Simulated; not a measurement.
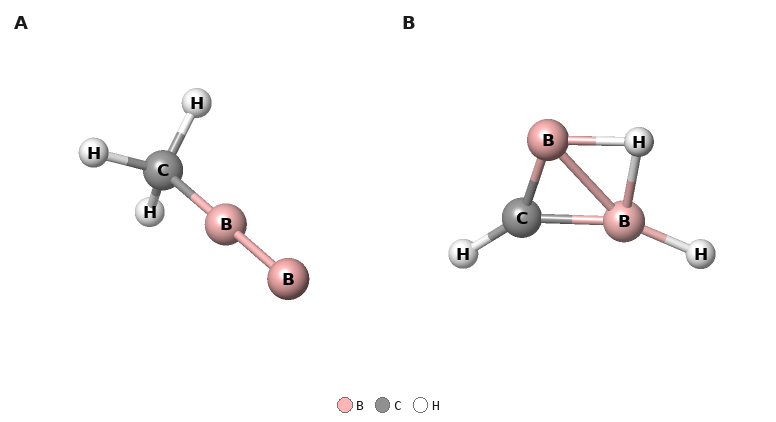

2 stationary structures of one formula. Charge 0, doublet. Geometries: PBE0-D4/def2-TZVP. Electronic energies: r2SCAN-D4/def2-TZVPP, without zero-point energy. No frequency run is at hand to confirm each as a minimum.

**Which is lowest in energy, and by how much?**

B is lowest (Cs); A lies 218.4 kJ/mol above it (C3v).

The determinant isn't a pure spin state (⟨S²⟩ up to 1.76).

Timing: of two timed runs behind this (r2SCAN-D4/def2-TZVPP), the shorter needed 3.2 s of wall time and the longer 78 s, on 2 threads of Arm Neoverse V2. Shared hosts; development build.
